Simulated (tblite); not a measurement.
# Frequency calculation of C5H16BNSi

System: C5H16BNSi.
Method: GFN2-xTB harmonic vibrations, gas phase (tblite 0.8.0).

It belongs to a series of runs on one base structure; here: C replaced by Si.

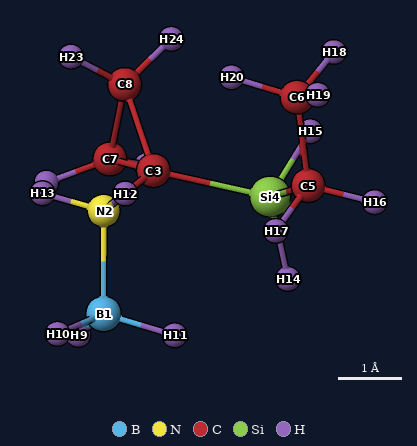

Figure 1. The structure as given in the input (ball-and-stick view, seen at a tilt; atoms are numbered from 1 in the order of the input).

### The input
```
{"job": {"kind": "ir", "xc": "GFN2-xTB", "basis": "xTB"}, "charge": 0, "multiplicity": 1}
B     -2.080231    -0.758530    -1.098750
N     -1.235894    -0.776214     0.309091
C     -0.575915     0.468659     0.665520
Si     0.718845     1.089942    -0.581861
C      1.824136    -0.392276    -1.041057
C      2.565845    -0.997687     0.149093
C     -1.427065     1.465422     1.389858
C     -0.373232     0.712587     2.139430
H     -2.887122     0.111498    -1.001522
H     -2.572947    -1.844122    -1.178831
H     -1.282429    -0.551626    -1.965552
H     -0.551078    -1.521635     0.216866
H     -1.904519    -1.042715     1.028053
H      0.107741     1.733274    -1.737794
H      1.520432     2.084551     0.155235
H      2.556096    -0.068763    -1.781013
H      1.225817    -1.163617    -1.527952
H      3.240446    -0.266790     0.588915
H      3.155268    -1.859770    -0.159720
H      1.876286    -1.323817     0.926053
H     -1.268342     2.512797     1.188458
H     -2.462475     1.214315     1.567671
H     -0.690904    -0.049517     2.839518
H      0.509509     1.243801     2.460669
```

The first line tells a small driver script what to run in tblite; the rest is the geometry in Å.

Run as:
```bash
OMP_NUM_THREADS=1 python <driver script> task.json out
```

### What the program printed
```
mode    cm-1     km/mol
  1      50.4      0.62
  2      69.1      1.82
  3     112.5     25.07
  4     117.5      1.96
  5     174.4      3.50
  6     190.4     23.92
  7     220.8     14.52
  8     234.2      5.46
  9     264.2      4.69
 10     296.4      0.73
 11     340.9      5.30
 12     406.0      3.26
 13     504.4     84.14
 14     539.6      3.19
 15     565.1     25.79
 16     642.0      7.59
 17     662.7     46.26
 18     694.2     26.74
 19     723.6     66.49
 20     762.9    229.95
 21     795.8    141.21
 22     799.7    105.41
 23     875.4     48.64
 24     916.5     11.44
 25     928.1      7.40
 26     951.8     49.79
 27     979.3     21.77
 28     982.7     58.64
 29    1016.8      0.84
 30    1019.6      7.64
 31    1064.9      0.49
 32    1071.2      9.35
 33    1072.7      3.89
 34    1131.0     24.88
 35    1145.0      3.71
 36    1154.3     23.22
 37    1164.7    286.31
 38    1236.5     12.55
 39    1243.3      6.84
 40    1252.6     35.68
 41    1255.2     32.55
 42    1292.3      5.39
 43    1360.3      4.65
 44    1420.2      0.15
 45    1445.9      1.72
 46    1487.7      3.38
 47    1488.4      2.60
 48    1509.5     13.69
 49    1510.3     24.16
 50    1514.4     11.61
 51    2177.0    349.88
 52    2324.8    237.74
 53    2402.8    360.45
 54    2426.6    252.57
 55    2468.9    164.38
 56    2978.8     28.77
 57    2997.2     14.20
 58    3011.4     71.34
 59    3018.3     44.29
 60    3036.4     30.19
 61    3056.0     33.51
 62    3084.9     14.86
 63    3096.7     24.43
 64    3112.0     32.53
 65    3348.8      2.56
 66    3364.7      1.21
```

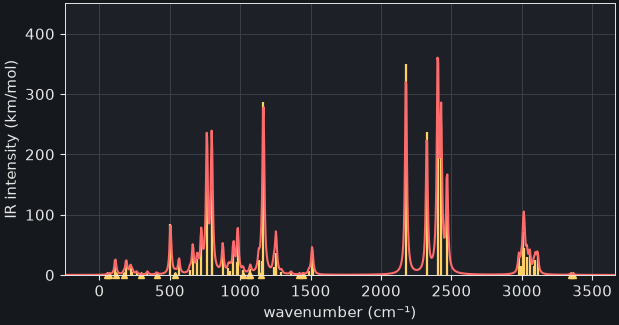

Figure 2. Harmonic infrared spectrum, unscaled: sticks (degenerate modes added up, dark ones marked on the axis) with a Lorentzian envelope of 16 cm⁻¹ full width, scaled to the tallest stick. 66 modes from 50 to 3365 cm⁻¹, none imaginary. The strongest line is at 2403 cm⁻¹ (360 km/mol).

### Key numbers

```json
{"quantity": "outcome", "value": "converged"}
{"quantity": "total energy", "value": "−672.7010 eV"}
{"quantity": "zero-point energy", "value": "126.6060 kcal/mol"}
{"quantity": "hardware", "value": "1 CPU thread, shared host"}
{"quantity": "wall time", "value": "1.1 s"}
{"quantity": "peak memory", "value": "0.18 GiB"}
```

Hardware used: one thread of Arm Neoverse V1. The machine was shared with other jobs.
